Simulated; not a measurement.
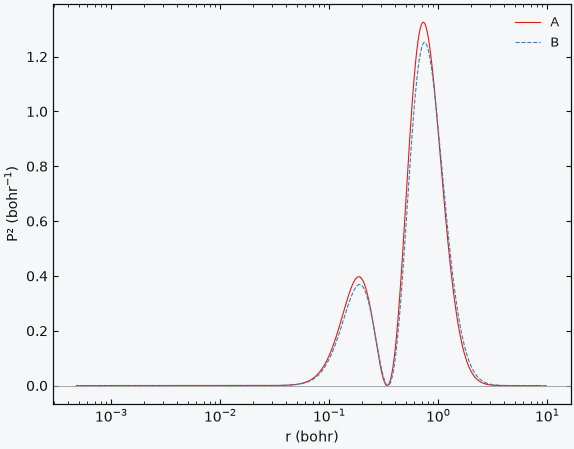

Two nuclei with the same 103 electrons, [Rn] 5f14 6d1 7s2 (high spin), were computed: Z = 103.8 with 103 electrons; Z = 104.8 with 103 electrons. Level of theory: scalar-relativistic Kohn-Sham, LDA (Slater exchange, Perdew-Wang correlation), spin-polarised, spherical densities, point nucleus. Computed with the in-house radial solver.

The plot shows P² of the 5f up orbital in both runs (large components where relativistic).

### Assign A and B.

A is Z = 104.8 with 103 electrons (⟨r⟩ = 0.906 bohr, eigenvalue −39.5 eV); B is Z = 103.8 with 103 electrons (⟨r⟩ = 0.952 bohr, eigenvalue −22.9 eV). The larger nuclear charge pulls the orbital in.

Of two timed runs behind this, the shorter needed 0.44 s of wall time and the longer 0.45 s, on one thread (processor not recorded).
